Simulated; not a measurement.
## SrCl2O4: geometry relaxation (part 3 of 3)

The same run, continued: SrCl2O4 (14 atoms in the cell); DFT, PBE, plane-wave PAW, default files, scalar-relativistic, no spin polarisation; cutoff 420 eV, 6×6×5 k-mesh, Fermi–Dirac smearing of 0.05 eV. The structure derives from an entry of the Crystallography Open Database. It belongs to a series of runs on one base structure; here: ions relaxed at fixed cell.

Geometry of the input (Å; fractional positions):
```
2.9899  -6.3759  0.0000
2.9899  6.3759  0.0000
0.0000  0.0000  5.9787
Sr 0.5000  0.5000  0.0000
Sr 0.0000  0.0000  0.5000
Cl 0.1754  0.8246  0.0000
Cl 0.8246  0.1754  0.0000
Cl 0.3246  0.6754  0.5000
Cl 0.6754  0.3246  0.5000
O  0.9496  0.7390  0.8505
O  0.0504  0.2610  0.8505
O  0.7390  0.9496  0.1495
O  0.2610  0.0504  0.1495
O  0.5504  0.7610  0.6495
O  0.4496  0.2390  0.6495
O  0.7610  0.5504  0.3505
O  0.2390  0.4496  0.3505
```

File rho_z.tsv, continued
```
0.896805	4.640521e-1
1.046272	4.169891e-1
1.195740	3.454706e-1
1.345208	2.746798e-1
1.494675	2.443283e-1
1.644143	2.746798e-1
1.793610	3.454706e-1
1.943078	4.169891e-1
2.092545	4.640521e-1
2.242012	4.846600e-1
2.391480	4.877732e-1
2.540947	4.812352e-1
2.690415	4.671653e-1
2.839882	4.481318e-1
2.989350	4.381411e-1
3.138818	4.481318e-1
3.288285	4.671653e-1
3.437752	4.812352e-1
3.587220	4.877732e-1
3.736687	4.846600e-1
3.886155	4.640521e-1
4.035623	4.169891e-1
4.185090	3.454706e-1
4.334557	2.746798e-1
4.484025	2.443283e-1
4.633493	2.746798e-1
4.782960	3.454706e-1
4.932427	4.169891e-1
5.081895	4.640521e-1
5.231362	4.846600e-1
5.380830	4.877732e-1
5.530298	4.812352e-1
5.679765	4.671653e-1
5.829232	4.481318e-1
```

File v_z.tsv
```
# z_ang	v_es[eV]	v_tot[eV]
# format = dft-planar-average/11
# xc	pbe
# density_cutoff_ev	1680
# datasets	Sr=:simpson_from_first_knot:soft	Cl=:simpson_from_first_knot:soft	O=:simpson_from_first_knot:soft
# lattice	2.989950000	-6.375950000	0.000000000
# lattice	2.989950000	6.375950000	0.000000000
# lattice	0.000000000	0.000000000	5.978700000
# sites	14
# site	38	2.989950000	-0.000000000	0.000000000
# site	38	0.000000000	-0.000000000	2.989350000
# site	17	2.989950000	4.173271066	0.000000000
# site	17	2.989950000	-4.173271066	0.000000000
# site	17	2.989950000	2.202678934	2.989350000
# site	17	2.989950000	-2.202678934	2.989350000
# site	8	5.044635367	-1.312824281	5.055937799
# site	8	0.935264633	1.312824281	5.055937799
# site	8	5.044635367	1.312824281	0.922762201
# site	8	0.935264633	-1.312824281	0.922762201
# site	8	3.925214633	1.312824281	3.912112201
# site	8	2.054685367	-1.312824281	3.912112201
# site	8	3.925214633	-1.312824281	2.066587799
# site	8	2.054685367	1.312824281	2.066587799
0.000000	-3.668625e0	-1.399470e1
0.149468	-3.115155e0	-1.338114e1
0.298935	-1.908732e0	-1.201743e1
0.448402	-4.100975e-1	-1.029897e1
0.597870	1.332766e0	-8.272756e0
0.747337	2.920847e0	-6.335097e0
0.896805	4.135142e0	-4.741074e0
1.046272	5.167632e0	-3.343608e0
1.195740	6.236407e0	-1.973618e0
1.345208	7.170805e0	-8.345655e-1
1.494675	7.530689e0	-3.971526e-1
1.644143	7.170805e0	-8.345655e-1
1.793610	6.236407e0	-1.973618e0
1.943078	5.167632e0	-3.343608e0
2.092545	4.135142e0	-4.741074e0
2.242012	2.920847e0	-6.335097e0
2.391480	1.332766e0	-8.272756e0
2.540947	-4.100975e-1	-1.029897e1
2.690415	-1.908732e0	-1.201743e1
2.839882	-3.115155e0	-1.338114e1
2.989350	-3.668625e0	-1.399470e1
3.138818	-3.115155e0	-1.338114e1
3.288285	-1.908732e0	-1.201743e1
3.437752	-4.100975e-1	-1.029897e1
3.587220	1.332766e0	-8.272756e0
3.736687	2.920847e0	-6.335097e0
3.886155	4.135142e0	-4.741074e0
4.035623	5.167632e0	-3.343608e0
4.185090	6.236407e0	-1.973618e0
4.334557	7.170805e0	-8.345655e-1
4.484025	7.530689e0	-3.971526e-1
4.633493	7.170805e0	-8.345655e-1
4.782960	6.236407e0	-1.973618e0
4.932427	5.167632e0	-3.343608e0
5.081895	4.135142e0	-4.741074e0
5.231362	2.920847e0	-6.335097e0
5.380830	1.332766e0	-8.272756e0
5.530298	-4.100975e-1	-1.029897e1
5.679765	-1.908732e0	-1.201743e1
5.829232	-3.115155e0	-1.338114e1
```

Trajectory as extended XYZ (Å, eV, eV/Å), 6 frames, from step=1 to step=6
```
14
Lattice="2.9899 -6.3759 0.0000 2.9899 6.3759 0.0000 0.0000 0.0000 5.9787" Properties=species:S:1:pos:R:3:forces:R:3 step=1 energy=-15937.66858
Sr    2.9899    0.0000    0.0000    0.0000   0.0000   0.0000
Sr    0.0000    0.0000    2.9893    0.0000   0.0000   0.0000
Cl    2.9899    4.1393    0.0000    0.0000  -0.3976   0.0000
Cl    2.9899   -4.1393    0.0000    0.0000   0.3976   0.0000
Cl    2.9899    2.2367    2.9893    0.0000   0.3976   0.0000
Cl    2.9899   -2.2367    2.9893    0.0000  -0.3976   0.0000
O     5.0488   -1.3428    5.0849   -0.3269   0.3064  -0.3661
O     0.9311    1.3428    5.0849    0.3269  -0.3064  -0.3661
O     5.0488    1.3428    0.8938   -0.3269  -0.3064   0.3661
O     0.9311   -1.3428    0.8938    0.3269   0.3064   0.3661
O     3.9210    1.3428    3.8832    0.3269  -0.3064   0.3661
O     2.0589   -1.3428    3.8832   -0.3269   0.3064   0.3661
O     3.9210   -1.3428    2.0955    0.3269   0.3064  -0.3661
O     2.0589    1.3428    2.0955   -0.3269  -0.3064  -0.3661
14
Lattice="2.9899 -6.3759 0.0000 2.9899 6.3759 0.0000 0.0000 0.0000 5.9787" Properties=species:S:1:pos:R:3:forces:R:3 step=2 energy=-15937.60745 accepted=F
Sr    2.9899    0.0000    0.0000    0.0000   0.0000   0.0000
Sr    0.0000    0.0000    2.9893    0.0000   0.0000   0.0000
Cl    2.9899    4.2601    0.0000    0.0000  -0.3430   0.0000
Cl    2.9899   -4.2601    0.0000    0.0000   0.3430   0.0000
Cl    2.9899    2.1159    2.9893    0.0000   0.3430   0.0000
Cl    2.9899   -2.1159    2.9893    0.0000  -0.3430   0.0000
O     5.0606   -1.2233    5.0624   -0.1982  -0.1217  -0.1821
O     0.9193    1.2233    5.0624    0.1982   0.1217  -0.1821
O     5.0606    1.2233    0.9163   -0.1982   0.1217   0.1821
O     0.9193   -1.2233    0.9163    0.1982  -0.1217   0.1821
O     3.9093    1.2233    3.9057    0.1982   0.1217   0.1821
O     2.0706   -1.2233    3.9057   -0.1982  -0.1217   0.1821
O     3.9093   -1.2233    2.0730    0.1982  -0.1217  -0.1821
O     2.0706    1.2233    2.0730   -0.1982   0.1217  -0.1821
14
Lattice="2.9899 -6.3759 0.0000 2.9899 6.3759 0.0000 0.0000 0.0000 5.9787" Properties=species:S:1:pos:R:3:forces:R:3 step=3 energy=-15937.72270
Sr    2.9899    0.0000    0.0000    0.0000   0.0000   0.0000
Sr    0.0000    0.0000    2.9893    0.0000   0.0000   0.0000
Cl    2.9899    4.1748    0.0000    0.0000   0.0636   0.0000
Cl    2.9899   -4.1748    0.0000    0.0000  -0.0636   0.0000
Cl    2.9899    2.2011    2.9893    0.0000  -0.0636   0.0000
Cl    2.9899   -2.2011    2.9893    0.0000   0.0636   0.0000
O     5.0490   -1.3034    5.0611   -0.0368  -0.0558  -0.0390
O     0.9309    1.3034    5.0611    0.0368   0.0558  -0.0390
O     5.0490    1.3034    0.9176   -0.0368   0.0558   0.0390
O     0.9309   -1.3034    0.9176    0.0368  -0.0558   0.0390
O     3.9209    1.3034    3.9070    0.0368   0.0558   0.0390
O     2.0590   -1.3034    3.9070   -0.0368  -0.0558   0.0390
O     3.9209   -1.3034    2.0717    0.0368  -0.0558  -0.0390
O     2.0590    1.3034    2.0717   -0.0368   0.0558  -0.0390
14
Lattice="2.9899 -6.3759 0.0000 2.9899 6.3759 0.0000 0.0000 0.0000 5.9787" Properties=species:S:1:pos:R:3:forces:R:3 step=4 energy=-15937.72508
Sr    2.9899    0.0000    0.0000    0.0000   0.0000   0.0000
Sr    0.0000    0.0000    2.9893    0.0000   0.0000   0.0000
Cl    2.9899    4.1709    0.0000    0.0000   0.0641   0.0000
Cl    2.9899   -4.1709    0.0000    0.0000  -0.0641   0.0000
Cl    2.9899    2.2051    2.9893    0.0000  -0.0641   0.0000
Cl    2.9899   -2.2051    2.9893    0.0000   0.0641   0.0000
O     5.0467   -1.3101    5.0588   -0.0107  -0.0372  -0.0123
O     0.9332    1.3101    5.0588    0.0107   0.0372  -0.0123
O     5.0467    1.3101    0.9199   -0.0107   0.0372   0.0123
O     0.9332   -1.3101    0.9199    0.0107  -0.0372   0.0123
O     3.9232    1.3101    3.9093    0.0107   0.0372   0.0123
O     2.0567   -1.3101    3.9093   -0.0107  -0.0372   0.0123
O     3.9232   -1.3101    2.0694    0.0107  -0.0372  -0.0123
O     2.0567    1.3101    2.0694   -0.0107   0.0372  -0.0123
14
Lattice="2.9899 -6.3759 0.0000 2.9899 6.3759 0.0000 0.0000 0.0000 5.9787" Properties=species:S:1:pos:R:3:forces:R:3 step=5 energy=-15937.72326 accepted=F
Sr    2.9899    0.0000    0.0000    0.0000   0.0000   0.0000
Sr    0.0000    0.0000    2.9893    0.0000   0.0000   0.0000
Cl    2.9899    4.1820    0.0000    0.0000  -0.1720   0.0000
Cl    2.9899   -4.1820    0.0000    0.0000   0.1720   0.0000
Cl    2.9899    2.1939    2.9893    0.0000   0.1720   0.0000
Cl    2.9899   -2.1939    2.9893    0.0000  -0.1720   0.0000
O     5.0430   -1.3129    5.0530   -0.0193   0.0811  -0.0163
O     0.9369    1.3129    5.0530    0.0193  -0.0811  -0.0163
O     5.0430    1.3129    0.9257   -0.0193  -0.0811   0.0163
O     0.9369   -1.3129    0.9257    0.0193   0.0811   0.0163
O     3.9269    1.3129    3.9151    0.0193  -0.0811   0.0163
O     2.0530   -1.3129    3.9151   -0.0193   0.0811   0.0163
O     3.9269   -1.3129    2.0636    0.0193   0.0811  -0.0163
O     2.0530    1.3129    2.0636   -0.0193  -0.0811  -0.0163
14
Lattice="2.9899 -6.3759 0.0000 2.9899 6.3759 0.0000 0.0000 0.0000 5.9787" Properties=species:S:1:pos:R:3:forces:R:3 step=6 energy=-15937.72600
Sr    2.9899    0.0000    0.0000    0.0000   0.0000   0.0000
Sr    0.0000    0.0000    2.9893    0.0000   0.0000   0.0000
Cl    2.9899    4.1733    0.0000    0.0000  -0.0010   0.0000
Cl    2.9899   -4.1733    0.0000    0.0000   0.0010   0.0000
Cl    2.9899    2.2027    2.9893    0.0000   0.0010   0.0000
Cl    2.9899   -2.2027    2.9893    0.0000  -0.0010   0.0000
O     5.0446   -1.3128    5.0559    0.0001   0.0005   0.0004
O     0.9353    1.3128    5.0559   -0.0001  -0.0005   0.0004
O     5.0446    1.3128    0.9228    0.0001  -0.0005  -0.0004
O     0.9353   -1.3128    0.9228   -0.0001   0.0005  -0.0004
O     3.9252    1.3128    3.9121   -0.0001  -0.0005  -0.0004
O     2.0547   -1.3128    3.9121    0.0001   0.0005  -0.0004
O     3.9252   -1.3128    2.0666   -0.0001   0.0005   0.0004
O     2.0547    1.3128    2.0666    0.0001  -0.0005   0.0004
```

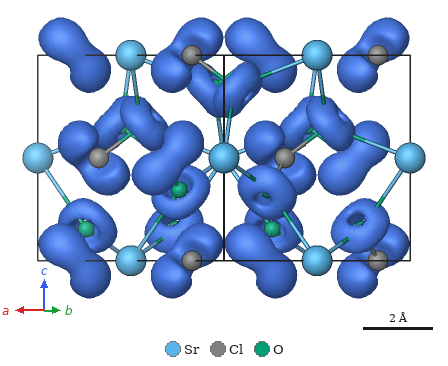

*Isosurface of the electron localisation function at 0.8 (blue), seen along [110]. Core shells and regions of very low density are left out. Sticks mark near contacts. The outline is the cell set on symmetry axes.*

Sr–O (2.61 Å): the ELF is about 0.05 at the midpoint, which marks a closed-shell, largely ionic contact. In a PAW calculation such maps are meaningful between the atoms, not at the nuclei.

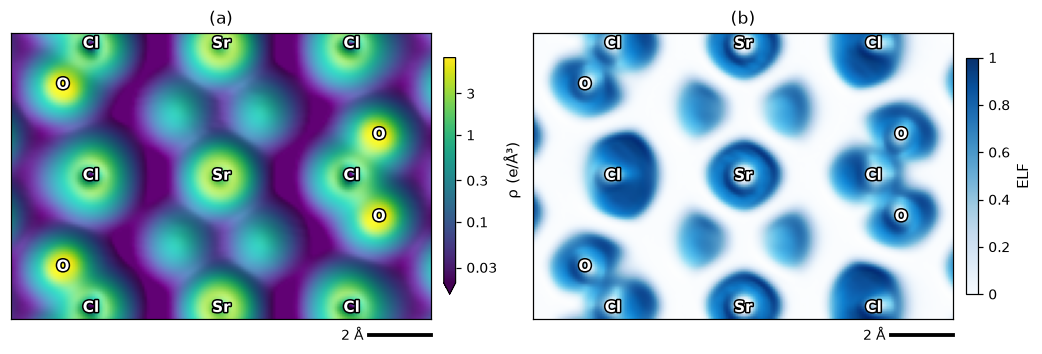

*(a) valence pseudo-density; (b) ELF on the (101̄) plane of the conventional cell.*

Away from the nuclei the density in this plane falls to 0.01 e/Å³ at its lowest. The strong features right at Sr lie inside the PAW spheres (semicore, d or f shells) and say nothing about bonding.

The run behind this (14 atoms in its input) took 2.8 min on one thread of Arm Neoverse V2, with a peak memory of 0.75 GiB. Command: `dft run input.yaml --threads 1 --pin off --max-ram 3072MiB --backend cpu --events-out ev --progress --plain --runs-dir out`. The host was shared, and the program was a development build.
